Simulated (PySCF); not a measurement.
**C$_{4}$H$_{8}$N$_{2}$ (SMILES [H]/N=C(/C=C)C[NH2+]) (charge +1, doublet): density, localisation and related maps**

The calculation's input:

```
{"job": {"kind": "epr", "basis": "pcH-1"}, "charge": 1, "multiplicity": 2}
C      1.830624    -0.748858     0.261812
C      1.354821     0.323499    -0.360686
C      0.036542     0.910681    -0.207642
N     -0.265630     2.012259    -0.666628
C     -1.050005     0.022795     0.571655
N     -1.444809    -1.079821    -0.162659
H      2.840461    -1.078128     0.078270
H      1.282363    -1.331917     0.985974
H      1.984083     0.877549    -1.046713
H     -1.133089     2.521993    -0.620791
H     -1.899395     0.669244     0.797297
H     -0.528220    -0.262370     1.490811
H     -0.792075    -1.830053    -0.334534
H     -2.216348    -1.007347    -0.808332
```

Command:

```sh
OMP_NUM_THREADS=1 python probes_run.py task.json out
```

Geometry: GFN2-xTB.

Method: UKS B3LYP, pcH-1 on C H N, non-relativistic, mean-field spin-orbit, GIAO (PySCF).

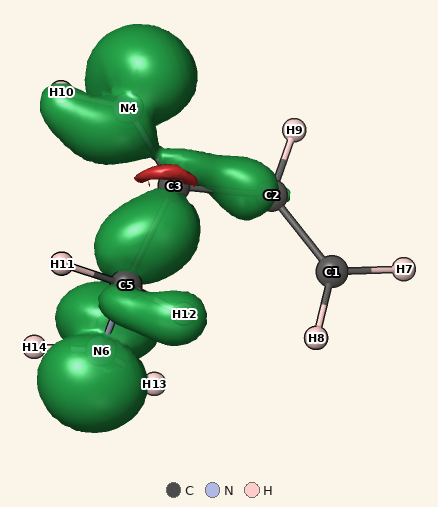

Figure 1. Isosurfaces of the spin density at +0.03 (green) and −0.03 e/Å³ (red), seen at a tilt.

Describe the spin distribution.

The unpaired spin (1 electron) lies mostly on N4 (about 0.4), N6 (about 0.3), C5 (about 0.1) and C3 (about 0.1), in electrons by Hirshfeld's partition.

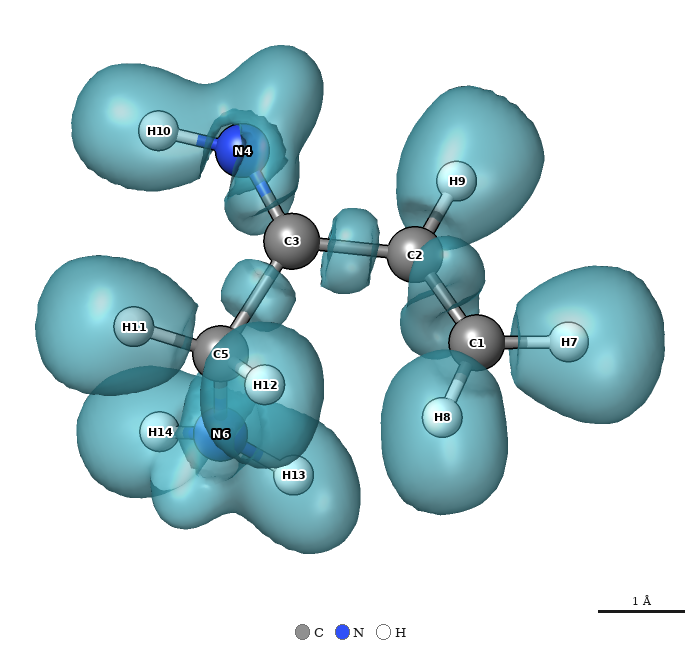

Figure 2. Isosurface of the ELF at 0.75 (cyan), seen across its widest extent. Only the valence region is drawn (cores and ρ < 0.01 e/Å³ removed).

Where are the electrons localised?

At this value the surface marks out three regions between bonded C–C atoms (shared pairs), five regions around hydrogen nuclei and two joined regions spread over several atoms (H, N), in which their bonds and any lone pairs are merged. Profiles from the grid: C–N (1.23 Å): the ELF peaks at about 0.90 between the atoms (a multiple bond). C–C (1.33 Å): the ELF peaks at about 0.95 between the atoms (a short, multiple covalent bond).

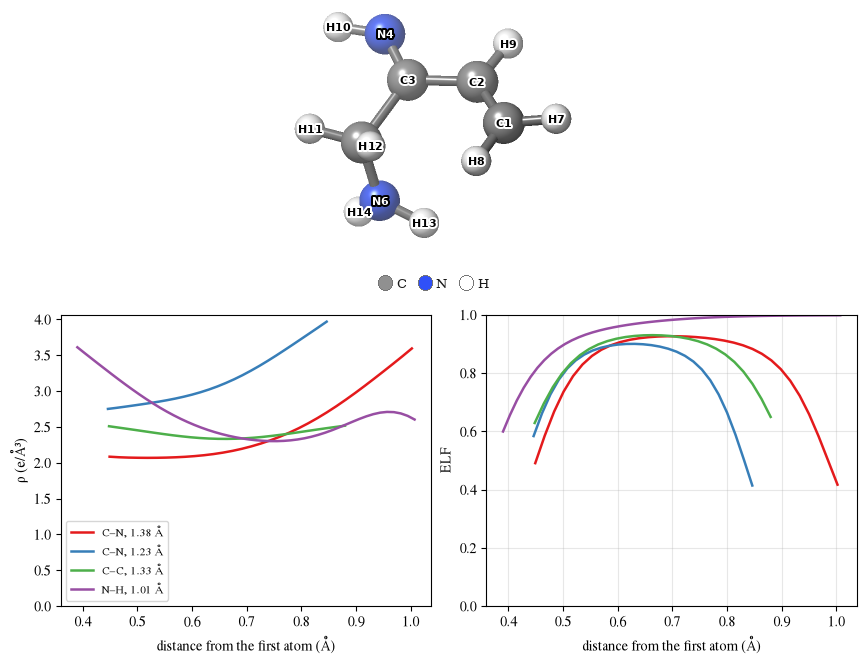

Figure 3. Electron density and electron localisation function along straight lines between neighbouring atoms. The curves leave out the atomic cores. The structure is drawn too.

Compare the contacts.

C–N (1.38 Å): ρ at the midpoint is about 2.2 e/Å³; the ELF peaks at about 0.95 between the atoms (localised, covalent bonding).
C–N (1.23 Å): the density is about 3 e/Å³ at the midpoint; the ELF peaks at about 0.90 between the atoms: a short, multiple covalent bond.
C–C (1.33 Å): ρ at the midpoint is about 2.3 e/Å³; the ELF peaks at about 0.95 between the atoms: a short, multiple covalent bond.
N–H (1.01 Å): ρ at the midpoint is about 3 e/Å³; the ELF climbs to about 1 towards the hydrogen, as it does in any bond to H: an ordinary covalent bond to hydrogen.

Timing: the PySCF run behind this (14 atoms in its input) took 42 s (wall time) on one thread of Arm Neoverse V1, with a peak memory of 0.84 GiB. The host was shared, so the time is rough.
